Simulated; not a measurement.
# Pt(111) with 4 layers of random Pt-Rh, 2x2: scattering by chemical disorder, part 2 of 2

Wanted: resistance against the alloy's length, first Pt(111) with 4 layers of random Pt-Rh, 2x2.

unnamed code; plane-wave DFT, PBE, PAW files; ballistic transport by layer matching (Landauer), zero bias; PAW set soft_1.

So far. Step 3 (With 8 alloy layers): Over the solved energies the transmission per spin lies between 3.92 and 4.15, out of 6.79 channels of the lead on average (up to 7.08).

**4. With 12 alloy layers**

System of this step: Pt(111) with 12 layers of random Pt-Rh, 2x2. The cell holds 72 atoms: 36 Pt and 36 Rh. Its edges and angles: a = 5.546 Å, b = 5.546 Å, c = 40.757 Å, α = 90.0°, β = 90.0°, γ = 120.0°. It derives from Pt. Regions: lead, 24 atoms (24 Pt); scattering region, 48 atoms (36 Rh and 12 Pt). The structure is stacked along c, and the current runs across the ab planes.

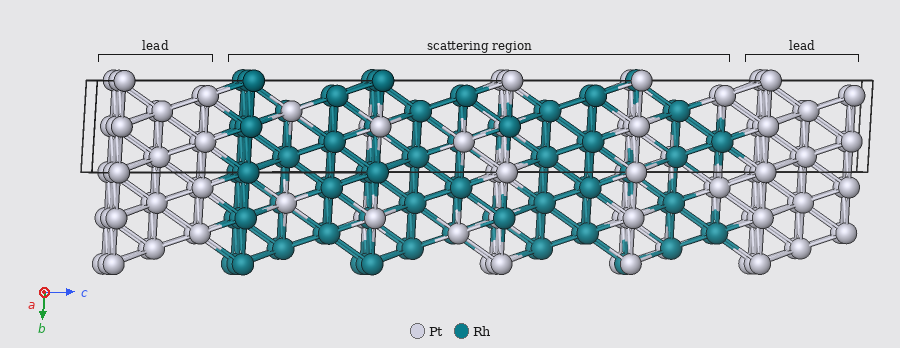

The cell of this step (platinum light grey, rhodium blue). 1×2×1 cells are drawn. Some periodic images of atoms are drawn too.

Contents of input.yaml:

```yaml
crystal:
  lattice:
    - [5.5462627489, 0.0, 0.0]
    - [-2.7731313745, 4.8032044366, 0.0]
    - [0.0, 0.0, 40.7565411427]
  atoms:
    - { symbol: Pt, position: [0.0, 0.0, 0.0277777778] }
    - { symbol: Pt, position: [0.0, 0.5, 0.0277777778] }
    - { symbol: Pt, position: [0.5, 0.0, 0.0277777778] }
    - { symbol: Pt, position: [0.5, 0.5, 0.0277777778] }
    - { symbol: Pt, position: [0.1666666667, 0.3333333333, 0.0833333333] }
    - { symbol: Pt, position: [0.1666666667, 0.8333333333, 0.0833333333] }
    - { symbol: Pt, position: [0.6666666667, 0.3333333333, 0.0833333333] }
    - { symbol: Pt, position: [0.6666666667, 0.8333333333, 0.0833333333] }
    - { symbol: Pt, position: [0.3333333333, 0.1666666667, 0.1388888889] }
    - { symbol: Pt, position: [0.3333333333, 0.6666666667, 0.1388888889] }
    - { symbol: Pt, position: [0.8333333333, 0.1666666667, 0.1388888889] }
    - { symbol: Pt, position: [0.8333333333, 0.6666666667, 0.1388888889] }
    - { symbol: Rh, position: [0.0, 0.0, 0.1944444444] }
    - { symbol: Rh, position: [0.0, 0.5, 0.1944444444] }
    - { symbol: Rh, position: [0.5, 0.0, 0.1944444444] }
    - { symbol: Rh, position: [0.5, 0.5, 0.1944444444] }
    - { symbol: Rh, position: [0.1666666667, 0.3333333333, 0.25] }
    - { symbol: Rh, position: [0.1666666667, 0.8333333333, 0.25] }
    - { symbol: Pt, position: [0.6666666667, 0.3333333333, 0.25] }
    - { symbol: Rh, position: [0.6666666667, 0.8333333333, 0.25] }
    - { symbol: Rh, position: [0.3333333333, 0.1666666667, 0.3055555556] }
    - { symbol: Rh, position: [0.3333333333, 0.6666666667, 0.3055555556] }
    - { symbol: Rh, position: [0.8333333333, 0.1666666667, 0.3055555556] }
    - { symbol: Rh, position: [0.8333333333, 0.6666666667, 0.3055555556] }
    - { symbol: Rh, position: [0.0, 0.0, 0.3611111111] }
    - { symbol: Pt, position: [0.0, 0.5, 0.3611111111] }
    - { symbol: Rh, position: [0.5, 0.0, 0.3611111111] }
    - { symbol: Rh, position: [0.5, 0.5, 0.3611111111] }
    - { symbol: Rh, position: [0.1666666667, 0.3333333333, 0.4166666667] }
    - { symbol: Rh, position: [0.1666666667, 0.8333333333, 0.4166666667] }
    - { symbol: Rh, position: [0.6666666667, 0.3333333333, 0.4166666667] }
    - { symbol: Rh, position: [0.6666666667, 0.8333333333, 0.4166666667] }
    - { symbol: Rh, position: [0.3333333333, 0.1666666667, 0.4722222222] }
    - { symbol: Rh, position: [0.3333333333, 0.6666666667, 0.4722222222] }
    - { symbol: Rh, position: [0.8333333333, 0.1666666667, 0.4722222222] }
    - { symbol: Pt, position: [0.8333333333, 0.6666666667, 0.4722222222] }
    - { symbol: Pt, position: [0.0, 0.0, 0.5277777778] }
    - { symbol: Rh, position: [0.0, 0.5, 0.5277777778] }
    - { symbol: Pt, position: [0.5, 0.0, 0.5277777778] }
    - { symbol: Pt, position: [0.5, 0.5, 0.5277777778] }
    - { symbol: Rh, position: [0.1666666667, 0.3333333333, 0.5833333333] }
    - { symbol: Rh, position: [0.1666666667, 0.8333333333, 0.5833333333] }
    - { symbol: Rh, position: [0.6666666667, 0.3333333333, 0.5833333333] }
    - { symbol: Rh, position: [0.6666666667, 0.8333333333, 0.5833333333] }
    - { symbol: Rh, position: [0.3333333333, 0.1666666667, 0.6388888889] }
    - { symbol: Rh, position: [0.3333333333, 0.6666666667, 0.6388888889] }
    - { symbol: Rh, position: [0.8333333333, 0.1666666667, 0.6388888889] }
    - { symbol: Rh, position: [0.8333333333, 0.6666666667, 0.6388888889] }
    - { symbol: Pt, position: [0.0, 0.0, 0.6944444444] }
    - { symbol: Pt, position: [0.0, 0.5, 0.6944444444] }
    - { symbol: Rh, position: [0.5, 0.0, 0.6944444444] }
    - { symbol: Pt, position: [0.5, 0.5, 0.6944444444] }
    - { symbol: Rh, position: [0.1666666667, 0.3333333333, 0.75] }
    - { symbol: Pt, position: [0.1666666667, 0.8333333333, 0.75] }
    - { symbol: Rh, position: [0.6666666667, 0.3333333333, 0.75] }
    - { symbol: Rh, position: [0.6666666667, 0.8333333333, 0.75] }
    - { symbol: Pt, position: [0.3333333333, 0.1666666667, 0.8055555556] }
    - { symbol: Rh, position: [0.3333333333, 0.6666666667, 0.8055555556] }
    - { symbol: Pt, position: [0.8333333333, 0.1666666667, 0.8055555556] }
    - { symbol: Rh, position: [0.8333333333, 0.6666666667, 0.8055555556] }
    - { symbol: Pt, position: [0.0, 0.0, 0.8611111111] }
    - { symbol: Pt, position: [0.0, 0.5, 0.8611111111] }
    - { symbol: Pt, position: [0.5, 0.0, 0.8611111111] }
    - { symbol: Pt, position: [0.5, 0.5, 0.8611111111] }
    - { symbol: Pt, position: [0.1666666667, 0.3333333333, 0.9166666667] }
    - { symbol: Pt, position: [0.1666666667, 0.8333333333, 0.9166666667] }
    - { symbol: Pt, position: [0.6666666667, 0.3333333333, 0.9166666667] }
    - { symbol: Pt, position: [0.6666666667, 0.8333333333, 0.9166666667] }
    - { symbol: Pt, position: [0.3333333333, 0.1666666667, 0.9722222222] }
    - { symbol: Pt, position: [0.3333333333, 0.6666666667, 0.9722222222] }
    - { symbol: Pt, position: [0.8333333333, 0.1666666667, 0.9722222222] }
    - { symbol: Pt, position: [0.8333333333, 0.6666666667, 0.9722222222] }
kpoints:
  mp_grid: { grid: [5, 5, 1] }
hamiltonian:
  xc: pbe
  pseudopotentials: { kind: paw, paw: { folder: soft_1 } }
scf:
  occupations: { method: fermi_dirac, width: 0.1 }
output:
  transmission:
    leads: [[0, 4]]
    kmesh: [10, 10]
    e_range: [-0.05, 0.05]
    de: 0.05
  write_potential: true
  write_density: true
  volumetric_format: npy
```

Launch:

```
$ dft run input.yaml --threads 4 --pin off --max-ram 15360MiB --backend cpu --events-out ev --progress --plain --runs-dir out
```

Numbers of over 12 decimals in the logs are rounded to 6 here.

Output:

```text
[...]
Crystal: 72 atoms, lattice volume = 1085.747 Å³
Basis set: ecut = 420 eV, 21305 PW (Γ)
Bands: 756, of which v1, the nominal top of the filled ones, is band 630 counted from 1 (629 counted from 0)
Symmetry: 1 space group operations
[...]
k-points: 13 of 25 (time reversal used)
[...]
SCF iter   1: F=—  HF=-681442.832861 eV  |F-HF|=—  |Δ(HF+E_count)|=         —  Δρ=1.29e-1  dr2=9.66e3  ethr=3.10e-3  ⟨swp⟩=4.1  Hψ=27878  notcnv=0  defer=203
[...]
SCF iter  12: F=-681396.128186 eV  HF=-681396.128186 eV  |F-HF|=2.14e-8  |Δ(HF+E_count)|=   4.66e-9  Δρ=2.76e-7  dr2=2.17e-8  ethr=7.94e-12  ⟨swp⟩=8.1  Hψ=26459  notcnv=0
SCF 1 converged in 12 iterations: F = -681396.128186 eV  dr2 = 2.17e-8
[...]
transmission: 380 of 3796 steps passed
transmission: 762 of 3796 steps passed
[...]
transmission: 3796 of 3796 steps passed
SCF converged after 12 iterations
Free energy (F): -681396.128186 eV
[...]
Internal energy: -681392.080563 eV  (E = F + TS)
E sigma→0 (E₀):  -681394.104374 eV
Entropy (-TS):   -4.047623 eV (-56.217 meV/atom)
Fermi energy:    21.668499 eV
[...]
--- Band table (eV; the first three rows and the last of 13) ---
  k-point 0: bands = [... 626 lower, 21.9739, 21.9869, 21.9933, 21.9992, 22.0092, 22.0217, 22.0253, 22.0300, ... 122 higher]
  k-point 1: bands = [... 626 lower, 21.7775, 21.7877, 21.7943, 21.8074, 21.8168, 21.8235, 21.8457, 21.8653, ... 122 higher]
  k-point 2: bands = [... 626 lower, 21.4448, 21.5049, 21.5385, 21.5640, 21.5725, 21.6257, 21.6359, 21.6411, ... 122 higher]
  k-point 12: bands = [... 626 lower, 21.6106, 21.6240, 21.6379, 21.6430, 21.6510, 21.6557, 21.6649, 21.6807, ... 122 higher]
--- Transmission ---
  basis      : 241 plane waves across, 73 finite elements along
  points     : 52, standing for a mesh of 10 x 10
[...]
channels       : 7.010000e0 a spin
[...]
junction   : crystal 0 to crystal 0, 0.70 to 39.19 Å
    transmission   : 3.868055e0 a spin
[...]
```

It took 27 min on 4 threads of Arm Neoverse V1, shared host; peak memory 8.3 GiB.

Numbers from this step:

| Property | Result |
| --- | --- |
| free energy | -681396.1282 eV |
| energy at zero smearing | -681394.1044 eV |
| Fermi energy | 21.67 eV |
| transmission per spin nearest the Fermi level | 3.868 |
| step of the lead's potential | 8.4 meV |

Per spin. Table of transmission, zone mean by energy, zero at the Fermi level:

```
energy (eV)  transmission, zone mean
    -0.0500                     4.00
     0.0000                     3.87
     0.0500                     3.61
```

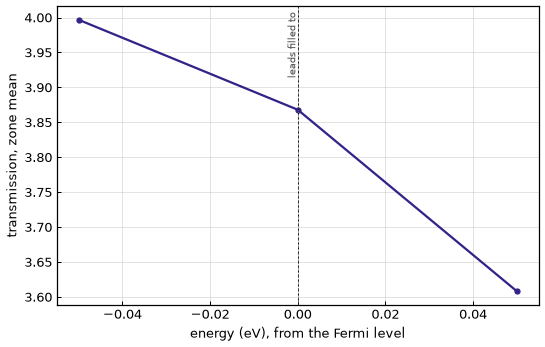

Transmission, zone mean against energy.

Over the solved energies the transmission per spin lies between 3.61 and 4.00, out of 6.79 channels of the lead on average (up to 7.04).

**5. The fit**

This step: plane-wave DFT, PBE, PAW files; ballistic transport by layer matching (Landauer), zero bias; residual resistivity from the slope of the area resistance, atoms on the host's lattice; PAW set soft_1.

Numbers from this step:

| Item | Value |
| --- | --- |
| resistivity | 7.537 µΩ cm |
| intercept | 0.1963 fΩ m² |
| scatter about the fit | 0.01150 fΩ m² |

Resistance, by row:

```
run  length (Å)      T  channels N  RA (fΩ m²)
 n4       9.057  4.474       6.713      0.2564
 n8       18.11  4.018       6.787      0.3491
n12       27.17  3.824       6.793      0.3929
```

The area resistance by length of the alloy:

```
length of the alloy (Å)  area resistance (fΩ m²)
                   9.06                    0.256
                  18.11                    0.349
                  27.17                    0.393
```

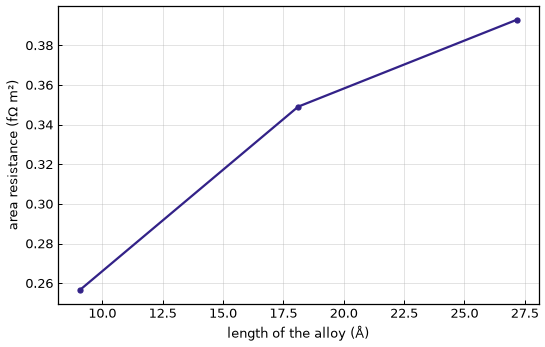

Area resistance, plotted against length of the alloy.

The area resistance goes from 0.26 to 0.39 fΩ m² between 9.1 and 27.2 Å, a slope of 7.5 µΩ cm.

By hand from the end points: (0.3929 − 0.2564) fΩ m² / (27.17 − 9.06) Å = 7.5 µΩ cm, since 1 fΩ m² per Å is 1000 µΩ cm.

**6. What came out**

| Item | Value |
| --- | --- |
| resistivity from the slope | 7.54 µΩ cm |
| area resistance over 9.06 Å | 0.256 fΩ m² |
| area resistance over 18.1 Å | 0.349 fΩ m² |
| area resistance over 27.2 Å | 0.393 fΩ m² |

In words: The slope gives 7.5 µΩ cm. The points scatter by 0.012 fΩ m² about the line, with one random draw a length in a 2x2 cell, so the slope is a rough value. The lead's own channel count moves between the runs (6.71, 6.79 and 6.79), which shifts RA and the slope too. Read with a model of isotropic scattering on a spherical Fermi surface and the lead's 2.0×10¹⁵ S/m², this slope means a mean free path near 55 Å (a rough figure, since the alloy's own channel count differs); over these lengths the model's slope is 1.08 times its bulk resistivity, which would be 7.0 µΩ cm. The atoms sit on the host's lattice, so scattering by size misfit is left out. Spin-orbit coupling is left out, which matters for Pt.

[Logs are printed without paths, hosts, clocks, repeated set-up lines and the standing remarks that a program may print on its own settings, such as how far it seeks lower states.]

[Hosts, paths, dates, database ids (printed as entryN), source tags and the programs' standing remarks are cut or masked in the printed files.]
